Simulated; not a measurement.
**Nudged elastic band, with input and output: CH4F2OSi2 (part 1 of 2)**

CH4F2OSi2, SMILES O=C[Si](F)(F)[SiH3], computed with RKS PBE-D4/def2-SVP.

The run did not end well. One setting was made poor on purpose. It belongs to a series of runs on one base structure; here: band between the two ends.

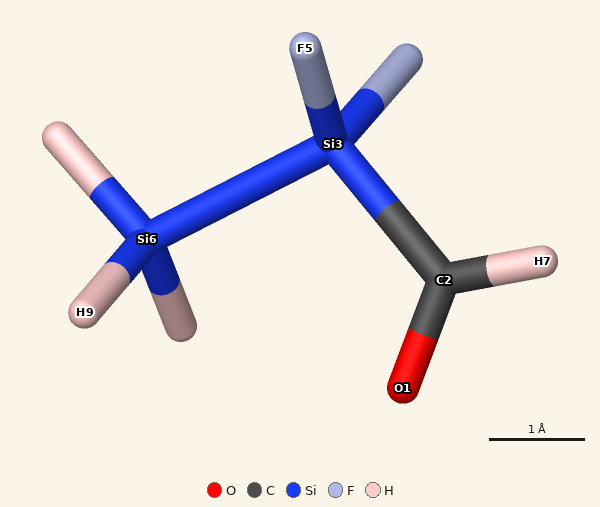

Fig. 1: The structure as given in the input (stick view, seen at a tilt; atoms are numbered from 1 in the order of the input).

The input:
```yaml
crystal:
  periodic: [false, false, false]
  atoms:
    - { symbol: O, position_ang: [1.23377, -1.690532, -0.786349] }
    - { symbol: C, position_ang: [0.794501, -0.817188, -1.518428] }
    - { symbol: Si, position_ang: [-0.240525, 0.584114, -0.668179] }
    - { symbol: F, position_ang: [-1.720788, 0.655682, -1.365533] }
    - { symbol: F, position_ang: [0.473951, 2.027807, -0.964791] }
    - { symbol: Si, position_ang: [-0.3443, 0.084005, 1.624966] }
    - { symbol: H, position_ang: [0.993801, -0.843178, -2.635683] }
    - { symbol: H, position_ang: [-1.002365, -1.253904, 1.803609] }
    - { symbol: H, position_ang: [1.0482, 0.062894, 2.186456] }
    - { symbol: H, position_ang: [-1.153245, 1.139202, 2.326933] }
basis:
  gaussian: { orbitals: def2-SVP }
hamiltonian:
  xc: pbe
  dispersion: d4
neb:
  order_check: false
  images: 9
  f_tol: 0.05
  max_iterations: 3
  final_atoms:
    - { symbol: O, position_ang: [0.47950205, -1.97762278, -0.91846965] }
    - { symbol: C, position_ang: [0.42351438, -0.95506186, -1.58404476] }
    - { symbol: Si, position_ang: [0.00880591, 0.67660049, -0.6248535] }
    - { symbol: F, position_ang: [-1.32844043, 1.35757604, -1.28142853] }
    - { symbol: F, position_ang: [1.22592698, 1.7498854, -0.84794333] }
    - { symbol: Si, position_ang: [-0.28621315, 0.10578247, 1.63534446] }
    - { symbol: H, position_ang: [0.60799923, -0.98090112, -2.70370378] }
    - { symbol: H, position_ang: [0.98570358, -0.49658035, 2.15914289] }
    - { symbol: H, position_ang: [-0.61627605, 1.34452449, 2.4210706] }
    - { symbol: H, position_ang: [-1.41752251, -0.87530079, 1.7478866] }
  initial_path:
    images:
      - { positions_ang: [[1.23377, -1.690532, -0.786349], [0.794501, -0.817188, -1.518428], [-0.240525, 0.584114, -0.668179], [-1.720788, 0.655682, -1.365533], [0.473951, 2.027807, -0.964791], [-0.3443, 0.084005, 1.624966], [0.993801, -0.843178, -2.635683], [-1.002365, -1.253904, 1.803609], [1.0482, 0.062894, 2.186456], [-1.153245, 1.139202, 2.326933]] }
      - { positions_ang: [[1.1396607, -1.75667003, -0.82340556], [0.73935003, -0.83658017, -1.52933585], [-0.21212201, 0.58882334, -0.66711547], [-1.65540801, 0.73837085, -1.3492067], [0.57738562, 1.9788322, -0.94911398], [-0.33541617, 0.09467903, 1.61727231], [0.93409735, -0.83377967, -2.63900385], [-0.7897898, -1.25466238, 1.81977148], [0.94743112, 0.25219092, 2.24753572], [-1.26218883, 0.97769791, 2.2756029]] }
      - { positions_ang: [[1.04555141, -1.82280806, -0.86046212], [0.68419906, -0.85597234, -1.5402437], [-0.18371902, 0.59353268, -0.66605193], [-1.59002802, 0.8210597, -1.3328804], [0.68082024, 1.92985741, -0.93343695], [-0.32653233, 0.10535306, 1.60957862], [0.8743937, -0.82438135, -2.6423247], [-0.57721461, -1.25542076, 1.83593395], [0.84666223, 0.44148784, 2.30861544], [-1.37113265, 0.81619382, 2.22427279]] }
      - { positions_ang: [[0.95144211, -1.88894609, -0.89751868], [0.62904809, -0.8753645, -1.55115155], [-0.15531603, 0.59824202, -0.6649884], [-1.52464804, 0.90374854, -1.3165541], [0.78425487, 1.88088261, -0.91775993], [-0.3176485, 0.11602709, 1.60188493], [0.81469004, -0.81498302, -2.64564556], [-0.36463941, -1.25617915, 1.85209643], [0.74589335, 0.63078475, 2.36969515], [-1.48007648, 0.65468973, 2.17294269]] }
      - { positions_ang: [[0.85733281, -1.95508412, -0.93457524], [0.57389712, -0.89475667, -1.56205939], [-0.12691304, 0.60295137, -0.66392487], [-1.45926805, 0.98643739, -1.30022779], [0.88768949, 1.83190782, -0.9020829], [-0.30876467, 0.12670113, 1.59419124], [0.75498639, -0.8055847, -2.64896641], [-0.15206421, -1.25693753, 1.8682589], [0.64512447, 0.82008167, 2.43077487], [-1.5890203, 0.49318565, 2.12161259]] }
      - { positions_ang: [[0.76322351, -2.02122215, -0.9716318], [0.51874614, -0.91414884, -1.57296724], [-0.09851006, 0.60766071, -0.66286133], [-1.39388806, 1.06912624, -1.28390149], [0.99112411, 1.78293302, -0.88640588], [-0.29988084, 0.13737516, 1.58649756], [0.69528274, -0.79618637, -2.65228726], [0.06051099, -1.25769591, 1.88442138], [0.54435558, 1.00937859, 2.49185459], [-1.69796413, 0.33168156, 2.07028248]] }
      - { positions_ang: [[0.70647922, -2.01250228, -0.96099937], [0.49969979, -0.92233145, -1.57518275], [-0.07704686, 0.62144866, -0.65525977], [-1.38079853, 1.1268162, -1.2834069], [1.03808468, 1.7763235, -0.87871337], [-0.2971473, 0.13105662, 1.59626694], [0.67782604, -0.83312932, -2.66257056], [0.2455495, -1.1054728, 1.93936568], [0.31222925, 1.07640777, 2.47769779], [-1.6418758, 0.09028509, 2.00580331]] }
      - { positions_ang: [[0.64973493, -2.0037824, -0.95036694], [0.48065344, -0.93051405, -1.57739825], [-0.05558367, 0.63523662, -0.6476582], [-1.36770901, 1.18450616, -1.28291231], [1.08504526, 1.76971397, -0.87102086], [-0.29441376, 0.12473808, 1.60603632], [0.66036934, -0.87007227, -2.67285387], [0.43058802, -0.95324969, 1.99430998], [0.08010293, 1.14343695, 2.46354099], [-1.58578748, -0.15111138, 1.94132413]] }
      - { positions_ang: [[0.59299064, -1.99506253, -0.93973451], [0.46160709, -0.93869665, -1.57961375], [-0.03412048, 0.64902458, -0.64005663], [-1.35461948, 1.24219612, -1.28241772], [1.13200583, 1.76310445, -0.86332835], [-0.29168023, 0.11841955, 1.6158057], [0.64291264, -0.90701522, -2.68313717], [0.61562654, -0.80102657, 2.04925428], [-0.1520234, 1.21046613, 2.44938419], [-1.52969915, -0.39250785, 1.87684495]] }
      - { positions_ang: [[0.53624635, -1.98634266, -0.92910208], [0.44256073, -0.94687926, -1.58182925], [-0.01265728, 0.66281254, -0.63245507], [-1.34152995, 1.29988608, -1.28192312], [1.17896641, 1.75649493, -0.85563584], [-0.28894669, 0.11210101, 1.62557508], [0.62545593, -0.94395817, -2.69342048], [0.80066506, -0.64880346, 2.10419858], [-0.38414972, 1.27749531, 2.43522739], [-1.47361083, -0.63390432, 1.81236578]] }
      - { positions_ang: [[0.47950205, -1.97762278, -0.91846965], [0.42351438, -0.95506186, -1.58404476], [0.00880591, 0.67660049, -0.6248535], [-1.32844043, 1.35757604, -1.28142853], [1.22592698, 1.7498854, -0.84794333], [-0.28621315, 0.10578247, 1.63534446], [0.60799923, -0.98090112, -2.70370378], [0.98570358, -0.49658035, 2.15914289], [-0.61627605, 1.34452449, 2.4210706], [-1.41752251, -0.87530079, 1.7478866]] }
```

Run on 2 threads of Arm Neoverse N1, 16 GiB of memory available, shared host.

Launched with:
```bash
dft run input.yaml --threads 2 --pin off --max-ram 3072MiB --backend cpu --events-out ev --progress --plain --runs-dir out
```

Log:
```
Engine: dft, aarch64-unknown-linux-gnu
Functional definition: PBE
  parameter kappa = 0.804
  parameter beta = 0.06672455060314922
  exchange = pbe_x(kappa = kappa, mu = beta*pi^2/3)
  correlation = pbe_c(beta = beta)
1221 factors; their error is unknown
mean field evaluation 1: about -24306.4339 eV, gradient 5.5e1 eV
mean field evaluation 2: about -24284.0439 eV, gradient 1.2e2 eV
mean field evaluation 4: about -24311.9812 eV, gradient 8.4e0 eV
mean field evaluation 8: about -24312.1102 eV, gradient 2.1e-1 eV
mean field evaluation 16: about -24312.0133 eV, gradient 3.9e-4 eV
mean field -24312.01327634 eV, -893.4500086311 hartree, gradient 1.9e-5 eV, S^2 0.000000; 0 other end points of the search recorded, 0 dependent functions left out
the calculation of the forces begins
reference -24312.01330959 eV, -893.4500098528 hartree; 32, 32 occupied and 80, 80 virtual orbitals, 1221 factors
1221 factors; their error is unknown
mean field evaluation 32: about -24312.0133 eV, gradient 7.5e-3 eV
mean field -24312.01329851 eV, -893.4500094458 hartree, gradient 2.0e-5 eV, S^2 0.000000; 0 other end points of the search recorded, 0 dependent functions left out
[... from here on the field's lines of each further geometry are left out, up to the last ...]
NEB iter   1: max|band force component| = 4.878e0 eV/Å  barrier→ = 0.8869 eV  barrier← = 0.8869 eV  Δτ_max = 0.1257 Å  (308 SCF iters)
NEB iter   2: max|band force component| = 2.645e0 eV/Å  barrier→ = 0.2146 eV  barrier← = 0.2147 eV  Δτ_max = 0.1364 Å  (278 SCF iters)
the calculation of the forces begins
reference -24311.97336686 eV, -893.4485419848 hartree; 32, 32 occupied and 80, 80 virtual orbitals, 1221 factors
these checks for a lower state are left out or cut short: starts, cluster_reference, orbital_swaps, neighbouring_geometries, increment
1221 factors; their error is unknown
mean field -24312.00363192 eV, -893.4496542052 hartree, gradient 1.0e-5 eV, S^2 0.000000; 0 other end points of the search recorded, 0 dependent functions left out
the calculation of the forces begins
reference -24312.00366560 eV, -893.4496554430 hartree; 32, 32 occupied and 80, 80 virtual orbitals, 1221 factors
NEB iter   3: max|band force component| = 1.227e0 eV/Å  barrier→ = 0.1769 eV  barrier← = 0.1770 eV  Δτ_max = 0.1102 Å  (275 SCF iters)
```

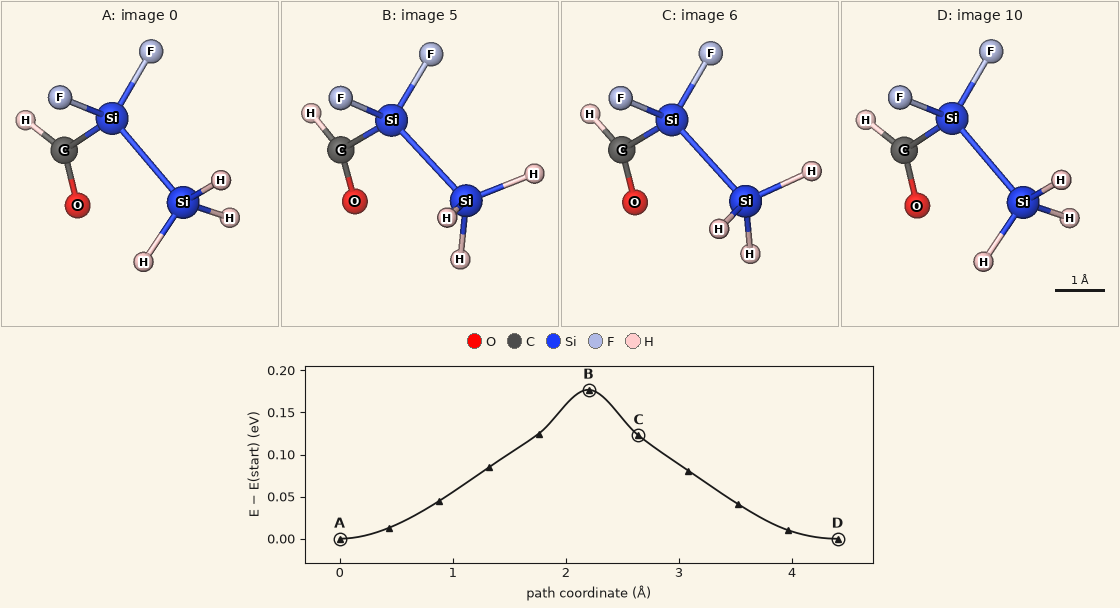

Fig. 2: Images of the last band (counted from 0; ball-and-stick, seen at an oblique angle) above the energy along the path; the line is a cubic interpolation that uses the forces. The highest image is number 5, 0.177 eV above the start and 0.177 eV above the end; start and end have the same energy. The path is 4.40 Å long. The band had not converged after 3 iterations.

Timing: the PBE-D4/def2-SVP path search behind this (10 atoms in its input) lasted 93 s of wall time on 2 threads of Arm Neoverse N1. The machine was shared with other jobs. The program was a development build.
